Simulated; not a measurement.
# The crystal structure of HfSi

HfSi, cubic, space group Fm3̄m (No. 225), a = 5.356 Å. The picture shows the structure after relaxing cell and atoms with PBE.

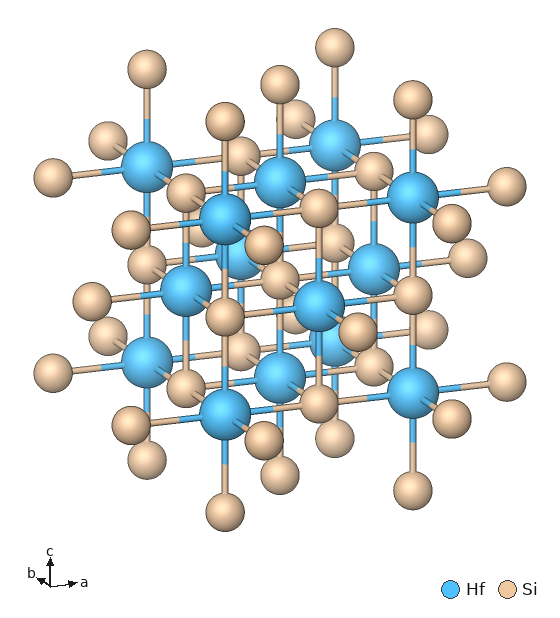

Atoms beyond the cell are drawn where they complete the neighbours of those inside.

Each Hf has six Si neighbours, 2.68 Å away, at the corners of a regular octahedron. The HfSi₆ octahedra share edges and corners with one another. Each Si is bound to six Hf. Taken together, the bonds run through the whole crystal in three dimensions.

The conventional cell holds 4 formula units in 153.6 Å³, which makes a density of 8.93 g/cm³. This arrangement was built for the calculation; it isn't taken from a measured crystal.

Run time: 3.8 s on 4 threads of Arm Neoverse V1, shared host (cell relaxation, PBE, HfSi, 2 atoms, k-mesh 12×12×12, cutoff 420 eV).
